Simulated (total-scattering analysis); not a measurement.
# Heat capacity and thermal expansion of the fcc solid solution Ni₀.₅₃Cu₀.₄₇

500 atoms of the fcc solid solution Ni₀.₅₃Cu₀.₄₇ were heated step by step at zero pressure. The method: classical molecular dynamics, EAM Cu-Ni potential (Onat and Durukanoglu, J. Phys.: Condens. Matter 26, 035404 (2014)). Each point is an average over 5.2 ps; the energy holds the mean potential energy and 3/2 kT of motion.

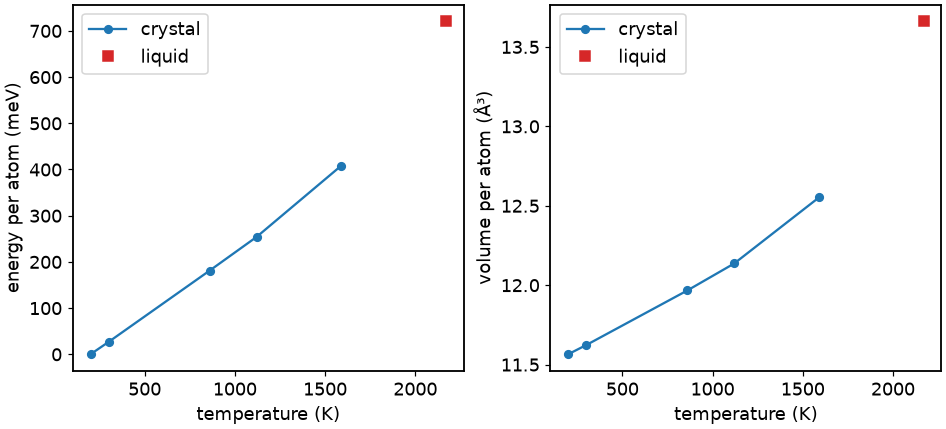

In the crystal the energy rises in a line that grows steeper with temperature. Up to 860 K its slope is 3.19 k per atom (k is Boltzmann's constant). Classical mechanics gives 3 k for atoms on harmonic springs, half in motion and half in the springs: the rule of Dulong and Petit. The small difference comes from forces that aren't quite harmonic. Quantum effects, which this run leaves out, would lower it at low temperature. The volume per atom grows with it. A straight line up to 860 K means a linear expansion coefficient of 17 × 10⁻⁶ per K (a third of the relative slope of the volume). That is this potential's value, not a measured one. The crystal still holds at 1590 K, and the run at 2170 K is liquid. A periodic crystal has no surface where melting could begin and overheats, so these runs only say that the potential's melting point lies below 2170 K. Against the crystal's line, carried on to 2170 K, the liquid lies about 122 meV per atom higher and takes 5 % more room.

```
T (K)    state  energy from the first point (meV/atom)  volume (Å³/atom)
  200  crystal                                     0.0            11.565
  300  crystal                                    26.6            11.623
  860  crystal                                   181.0            11.966
 1120  crystal                                   253.8            12.136
 1590  crystal                                   408.3            12.552
 2170   liquid                                   720.7            13.661
```

Values given without a source come from calculations.

Cost of the run (LAMMPS, dynamics of 29500 steps in all, Cu117Ni133, 500 atoms): 33 s of wall time on 1 thread of Arm Neoverse V1, shared host.
